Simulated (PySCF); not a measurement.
**Run report: Si₂NH₅Cl, property calculation**

Si₂NH₅Cl, multiplicity 2, SMILES N[Si]([SiH3])Cl, computed with B3LYP/def2-TZVP, UKS (PySCF 2.14.0).

The geometry comes from this level: PBE0-D4/def2-TZVP.

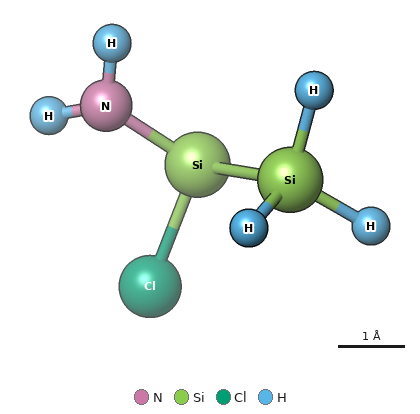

The structure as given in the input (ball-and-stick view, seen at a tilt).

Input (calc.py)
```python
from pyscf import gto, dft

mol = gto.Mole()
mol.atom = '''
N     -0.942200     1.392500     0.660800
Si    -0.346900    -0.195100     0.944600
Si     0.593100    -1.070600    -1.029400
Cl     1.134900     0.041600     2.377700
H     -0.972600     2.066700     1.410200
H     -1.676100     1.546400    -0.013200
H      1.754900    -0.282500    -1.525000
H      1.013900    -2.471700    -0.770500
H     -0.470400    -1.073700    -2.072300
'''
mol.verbose = 3
mol.basis = 'def2-tzvp'
mol.spin = 1
mol.charge = 0
mol.max_memory = 1860
mol.build()

mf = dft.UKS(mol)
mf.xc = 'b3lyp'
mf.conv_tol = 1e-10
mf.grids.level = 4
mf.kernel()
if not mf.converged:
    mf = mf.newton().run(mf.mo_coeff, mf.mo_occ)

e_tot = mf.e_tot
print('Final energy', e_tot)
mf.analyze()
quad = mf.quad_moment()
```

Hardware: 1 thread of Arm Neoverse V2, 24 GiB of memory available, shared host.

Launched with:
```bash
OMP_NUM_THREADS=1 python calc.py
```

What the program printed
```
WARN: HOMO -0.15914584478967 >= LUMO -0.159145844789673

converged SCF energy = -1097.09465037773  <S^2> = 0.75367815  2S+1 = 2.0036748
Final energy -1097.0946503777254
**** MO energy ****
                             alpha | beta                alpha | beta
MO #1   energy= -101.511968807506  | -101.511339787323  occ= 1 | 1
MO #2   energy= -66.147030990928   | -66.144191708441   occ= 1 | 1
MO #3   energy= -66.1095155461666  | -66.1087112098844  occ= 1 | 1
MO #4   energy= -14.3205312448201  | -14.3170044201229  occ= 1 | 1
MO #5   energy= -9.44569707452817  | -9.44512380104836  occ= 1 | 1
MO #6   energy= -7.20460091193869  | -7.20366131523174  occ= 1 | 1
MO #7   energy= -7.20016393259624  | -7.19936677691765  occ= 1 | 1
MO #8   energy= -7.19970120828159  | -7.19888657390449  occ= 1 | 1
MO #9   energy= -5.30451257881172  | -5.30119830258762  occ= 1 | 1
MO #10  energy= -5.27382040532312  | -5.27286440499398  occ= 1 | 1
MO #11  energy= -3.66431930567135  | -3.66138307631234  occ= 1 | 1
MO #12  energy= -3.66316909830873  | -3.6584117369544   occ= 1 | 1
MO #13  energy= -3.66022984193322  | -3.6561620772423   occ= 1 | 1
MO #14  energy= -3.63231187701149  | -3.63045791823199  occ= 1 | 1
MO #15  energy= -3.63108314066395  | -3.63041328742692  occ= 1 | 1
MO #16  energy= -3.63086555923061  | -3.6300619511683   occ= 1 | 1
MO #17  energy= -0.87747584972233  | -0.869864363230882 occ= 1 | 1
MO #18  energy= -0.820346674168825 | -0.816697957462843 occ= 1 | 1
MO #19  energy= -0.565100834138121 | -0.557279497967279 occ= 1 | 1
MO #20  energy= -0.518884775014656 | -0.516142742882752 occ= 1 | 1
MO #21  energy= -0.508811072095604 | -0.503515038488695 occ= 1 | 1
MO #22  energy= -0.415350299824318 | -0.409262717950718 occ= 1 | 1
MO #23  energy= -0.364973671433971 | -0.358737563681209 occ= 1 | 1
MO #24  energy= -0.358038854338923 | -0.357150726240002 occ= 1 | 1
MO #25  energy= -0.351667965889912 | -0.345096712919464 occ= 1 | 1
MO #26  energy= -0.341591871288516 | -0.334920300619881 occ= 1 | 1
MO #27  energy= -0.312132262819439 | -0.302741850285754 occ= 1 | 1
MO #28  energy= -0.3106512751903   | -0.294128946301209 occ= 1 | 1
MO #29  energy= -0.190097805045063 | -0.093920131643646 occ= 1 | 0
MO #30  energy= -0.016825886360606 | -0.0100522636537773 occ= 0 | 0
MO #31  energy= -0.00314860718482046 | 0.00433387388001692 occ= 0 | 0
MO #32  energy= 0.0242832607996926 | 0.0282862095162644 occ= 0 | 0
MO #33  energy= 0.0362551651539064 | 0.0428486394354504 occ= 0 | 0
MO #34  energy= 0.0504475230518012 | 0.053716219882956  occ= 0 | 0
MO #35  energy= 0.0613348521713769 | 0.0662971173242071 occ= 0 | 0
MO #36  energy= 0.0743919083517989 | 0.0759442626941031 occ= 0 | 0
MO #37  energy= 0.0832146625324123 | 0.087701271872256  occ= 0 | 0
MO #38  energy= 0.135085465585646  | 0.141786853937889  occ= 0 | 0
MO #39  energy= 0.147048031898625  | 0.154724310973707  occ= 0 | 0
MO #40  energy= 0.154369969733648  | 0.157404317459573  occ= 0 | 0
MO #41  energy= 0.163324450421767  | 0.167791318274569  occ= 0 | 0
MO #42  energy= 0.186908914564787  | 0.189599786550095  occ= 0 | 0
MO #43  energy= 0.188037397731608  | 0.197350418440948  occ= 0 | 0
MO #44  energy= 0.200646747411602  | 0.210565334741481  occ= 0 | 0
MO #45  energy= 0.211439662711609  | 0.217804385716853  occ= 0 | 0
MO #46  energy= 0.236159694103556  | 0.239718205979178  occ= 0 | 0
MO #47  energy= 0.257502590385948  | 0.269480684523161  occ= 0 | 0
MO #48  energy= 0.287601444449507  | 0.290087112628888  occ= 0 | 0
MO #49  energy= 0.297818862092978  | 0.299913194435391  occ= 0 | 0
MO #50  energy= 0.304286507477429  | 0.309289981068859  occ= 0 | 0
MO #51  energy= 0.317365030434436  | 0.320107662231157  occ= 0 | 0
MO #52  energy= 0.338875256018558  | 0.343008950914971  occ= 0 | 0
MO #53  energy= 0.350170139701876  | 0.356001250020885  occ= 0 | 0
MO #54  energy= 0.360000157247216  | 0.365082141716729  occ= 0 | 0
MO #55  energy= 0.377429551309862  | 0.383573201004631  occ= 0 | 0
MO #56  energy= 0.38565416519294   | 0.390711403260383  occ= 0 | 0
MO #57  energy= 0.405246921888287  | 0.409358590406969  occ= 0 | 0
MO #58  energy= 0.426029311889803  | 0.429435496736052  occ= 0 | 0
MO #59  energy= 0.445494421824803  | 0.449933509237963  occ= 0 | 0
MO #60  energy= 0.452978614111053  | 0.45947469903134   occ= 0 | 0
MO #61  energy= 0.462987204696994  | 0.466393706892358  occ= 0 | 0
MO #62  energy= 0.479637353385013  | 0.48322628638912   occ= 0 | 0
MO #63  energy= 0.499997994895864  | 0.507779665816276  occ= 0 | 0
MO #64  energy= 0.523841415933929  | 0.52817966245788   occ= 0 | 0
MO #65  energy= 0.529137986807318  | 0.531946457581097  occ= 0 | 0
MO #66  energy= 0.551018101208333  | 0.558359708362104  occ= 0 | 0
MO #67  energy= 0.582540295811631  | 0.586694998617414  occ= 0 | 0
MO #68  energy= 0.594167979178827  | 0.598677263943673  occ= 0 | 0
MO #69  energy= 0.624156559803981  | 0.626414257261591  occ= 0 | 0
MO #70  energy= 0.632500121289939  | 0.643375643195167  occ= 0 | 0
MO #71  energy= 0.669233542453583  | 0.676062070551032  occ= 0 | 0
MO #72  energy= 0.695700213947789  | 0.702147801493469  occ= 0 | 0
MO #73  energy= 0.857465700319011  | 0.867083793527794  occ= 0 | 0
MO #74  energy= 0.885440417266252  | 0.88671909969432   occ= 0 | 0
MO #75  energy= 0.904430424436418  | 0.911877187758353  occ= 0 | 0
MO #76  energy= 0.912988855679886  | 0.920500731759618  occ= 0 | 0
MO #77  energy= 0.944756023394061  | 0.951175351366621  occ= 0 | 0
MO #78  energy= 0.948976001343102  | 0.958444429596568  occ= 0 | 0
MO #79  energy= 0.982360403619571  | 0.987894680886978  occ= 0 | 0
MO #80  energy= 0.997144147589078  | 1.00798210745142   occ= 0 | 0
MO #81  energy= 1.00375668989695   | 1.01256904456513   occ= 0 | 0
MO #82  energy= 1.01643893625154   | 1.02199123537594   occ= 0 | 0
MO #83  energy= 1.03117173813884   | 1.03619592546168   occ= 0 | 0
MO #84  energy= 1.0465862243663    | 1.05148603624673   occ= 0 | 0
MO #85  energy= 1.05112767798218   | 1.06018480666117   occ= 0 | 0
MO #86  energy= 1.07128123267498   | 1.07766329004861   occ= 0 | 0
MO #87  energy= 1.10024634794353   | 1.10779167405508   occ= 0 | 0
MO #88  energy= 1.11260013257501   | 1.12080110518362   occ= 0 | 0
MO #89  energy= 1.11620769902261   | 1.12900783563904   occ= 0 | 0
MO #90  energy= 1.15204704081492   | 1.15988786583654   occ= 0 | 0
MO #91  energy= 1.16976981049934   | 1.17704992410442   occ= 0 | 0
MO #92  energy= 1.18370370977847   | 1.1928220085824    occ= 0 | 0
MO #93  energy= 1.23187369345489   | 1.24434682701558   occ= 0 | 0
MO #94  energy= 1.24276556170378   | 1.25021518915821   occ= 0 | 0
MO #95  energy= 1.2668271830702    | 1.27473774296464   occ= 0 | 0
MO #96  energy= 1.28853091762976   | 1.29710028679999   occ= 0 | 0
MO #97  energy= 1.3656706971506    | 1.36893933381922   occ= 0 | 0
MO #98  energy= 1.38067817425309   | 1.38555341564232   occ= 0 | 0
MO #99  energy= 1.38909374776718   | 1.39485060678135   occ= 0 | 0
MO #100 energy= 1.42929698419078   | 1.43942060071672   occ= 0 | 0
MO #101 energy= 1.45268733265094   | 1.45636201475982   occ= 0 | 0
MO #102 energy= 1.49386216950704   | 1.50313546007902   occ= 0 | 0
MO #103 energy= 1.52054594779819   | 1.52773701402996   occ= 0 | 0
MO #104 energy= 1.55257713181078   | 1.56163747922233   occ= 0 | 0
MO #105 energy= 1.61085491328279   | 1.61814171382731   occ= 0 | 0
MO #106 energy= 1.6385254570281    | 1.64840826301255   occ= 0 | 0
MO #107 energy= 1.65713754001618   | 1.66585154323942   occ= 0 | 0
MO #108 energy= 1.68265415527646   | 1.6831481388095    occ= 0 | 0
MO #109 energy= 1.76590314441536   | 1.76778219605619   occ= 0 | 0
MO #110 energy= 1.77755296844451   | 1.77960557492725   occ= 0 | 0
MO #111 energy= 1.8312923729992    | 1.83611089016079   occ= 0 | 0
MO #112 energy= 1.84533153464499   | 1.84728990628124   occ= 0 | 0
MO #113 energy= 1.85606252927599   | 1.85772274103017   occ= 0 | 0
MO #114 energy= 1.87308394641089   | 1.87545655794633   occ= 0 | 0
MO #115 energy= 1.87648555198983   | 1.8785818137009    occ= 0 | 0
MO #116 energy= 1.89963142585077   | 1.90283953880873   occ= 0 | 0
MO #117 energy= 1.91864121701542   | 1.9218212508616    occ= 0 | 0
MO #118 energy= 1.92996242522356   | 1.93324438624591   occ= 0 | 0
MO #119 energy= 1.936759160211     | 1.93982179225565   occ= 0 | 0
MO #120 energy= 1.97429064945536   | 1.97684815149159   occ= 0 | 0
MO #121 energy= 1.98959110867998   | 1.99292754949162   occ= 0 | 0
MO #122 energy= 2.02341480177647   | 2.02545493225184   occ= 0 | 0
MO #123 energy= 2.0493839011476    | 2.05298958966649   occ= 0 | 0
MO #124 energy= 2.08884338246338   | 2.09153455392053   occ= 0 | 0
MO #125 energy= 2.09538823324452   | 2.09783688712741   occ= 0 | 0
MO #126 energy= 2.1347887989424    | 2.13849056161622   occ= 0 | 0
MO #127 energy= 2.19368814522061   | 2.19746609247997   occ= 0 | 0
MO #128 energy= 2.22775573869606   | 2.23019730820122   occ= 0 | 0
MO #129 energy= 2.24043141197808   | 2.24276009837963   occ= 0 | 0
MO #130 energy= 2.26441338008533   | 2.27232349132577   occ= 0 | 0
MO #131 energy= 2.28754683601516   | 2.28959497832413   occ= 0 | 0
MO #132 energy= 2.30320797729225   | 2.30493768049509   occ= 0 | 0
MO #133 energy= 2.32170230937535   | 2.32333217815787   occ= 0 | 0
MO #134 energy= 2.33686702154963   | 2.34217635662726   occ= 0 | 0
MO #135 energy= 2.36263594387555   | 2.36537504756918   occ= 0 | 0
MO #136 energy= 2.41880238121971   | 2.42264642730985   occ= 0 | 0
MO #137 energy= 2.44017939716506   | 2.44267772213175   occ= 0 | 0
MO #138 energy= 2.49942762929679   | 2.50331417285786   occ= 0 | 0
MO #139 energy= 2.55863917165539   | 2.56014626299377   occ= 0 | 0
MO #140 energy= 2.6044079982485    | 2.60613613535215   occ= 0 | 0
MO #141 energy= 2.62838904697806   | 2.63059792427785   occ= 0 | 0
MO #142 energy= 2.71959292788257   | 2.72200917383864   occ= 0 | 0
MO #143 energy= 2.82202255202481   | 2.82381398552528   occ= 0 | 0
MO #144 energy= 2.83157745718597   | 2.8327848646438    occ= 0 | 0
MO #145 energy= 2.90326610386822   | 2.90529592517528   occ= 0 | 0
MO #146 energy= 3.12259999102018   | 3.1255055477423    occ= 0 | 0
MO #147 energy= 3.24224223098237   | 3.24744127986682   occ= 0 | 0
MO #148 energy= 4.05809592735064   | 4.06640289623992   occ= 0 | 0
MO #149 energy= 4.10065103188338   | 4.10809059939075   occ= 0 | 0
MO #150 energy= 4.25356774850147   | 4.2632010662775    occ= 0 | 0
MO #151 energy= 4.29104588014636   | 4.2985054245531    occ= 0 | 0
MO #152 energy= 4.4116527299858    | 4.4135066495557    occ= 0 | 0
MO #153 energy= 4.65209609432047   | 4.66379909758379   occ= 0 | 0
MO #154 energy= 4.711844404008     | 4.72156631509259   occ= 0 | 0
MO #155 energy= 4.80231516352227   | 4.81632862371463   occ= 0 | 0
MO #156 energy= 4.98655632157989   | 4.9897572692856    occ= 0 | 0
MO #157 energy= 5.00337453282195   | 5.00935422680513   occ= 0 | 0
MO #158 energy= 5.26497400737887   | 5.2691879738262    occ= 0 | 0
MO #159 energy= 5.65733725445688   | 5.6593800219955    occ= 0 | 0
MO #160 energy= 6.08789224942019   | 6.10149236310976   occ= 0 | 0
MO #161 energy= 6.15947828307924   | 6.16147042567293   occ= 0 | 0
MO #162 energy= 6.16247364270257   | 6.16376339361448   occ= 0 | 0
MO #163 energy= 6.27345256374197   | 6.27742346073442   occ= 0 | 0
MO #164 energy= 6.34992517901805   | 6.35450482502223   occ= 0 | 0
MO #165 energy= 6.56046772448687   | 6.56513206925476   occ= 0 | 0
MO #166 energy= 10.4904314492383   | 10.4933483905847   occ= 0 | 0
MO #167 energy= 10.6345807363442   | 10.6377650122271   occ= 0 | 0
MO #168 energy= 10.7202227843685   | 10.7220315890243   occ= 0 | 0
MO #169 energy= 10.734243062646    | 10.734936833789    occ= 0 | 0
MO #170 energy= 11.2612027167889   | 11.2641537798431   occ= 0 | 0
MO #171 energy= 24.8978270500379   | 24.8987844164599   occ= 0 | 0
MO #172 energy= 31.6531002980106   | 31.6568254769242   occ= 0 | 0

To work with the spin densities directly, `use mulliken_meta_spin()` only printing them here.

 ** Mulliken spin pop alpha/beta on meta-lowdin orthogonal AOs **
 ** Mulliken Spin Density (per atom)  **
spin density of  0 N =      0.16138
spin density of  1 Si =      0.65635
spin density of  2 Si =      0.10444
spin density of  3 Cl =      0.05935
spin density of  4 H =     -0.00385
spin density of  5 H =     -0.00316
spin density of  6 H =      0.03234
spin density of  7 H =     -0.00367
spin density of  8 H =     -0.00318
 ** Mulliken pop alpha/beta on meta-lowdin orthogonal AOs **
 ** Mulliken atomic charges   ( Nelec_alpha | Nelec_beta ) **
charge of  0N =     -0.70029  (     3.93083      3.76945 )
charge of  1Si =      0.52156  (     7.06739      6.41105 )
charge of  2Si =      0.23460  (     6.93492      6.83048 )
charge of  3Cl =     -0.30049  (     8.67992      8.62057 )
charge of  4H =      0.24535  (     0.37540      0.37925 )
charge of  5H =      0.24303  (     0.37691      0.38007 )
charge of  6H =     -0.07982  (     0.55608      0.52374 )
charge of  7H =     -0.07821  (     0.53727      0.54094 )
charge of  8H =     -0.08573  (     0.54127      0.54446 )
Dipole moment(X, Y, Z, Debye): -1.84404,  1.17733, -0.85069
Traceless quadrupole moment (Debye*A):
```

Results in brief

- outcome: converged
- total energy: −1097.094650 hartree
- basis functions: 172
- ⟨S²⟩: 0.754
- dipole moment: 2.35 D
- wall time: 80 s
- peak memory: 1.5 GiB
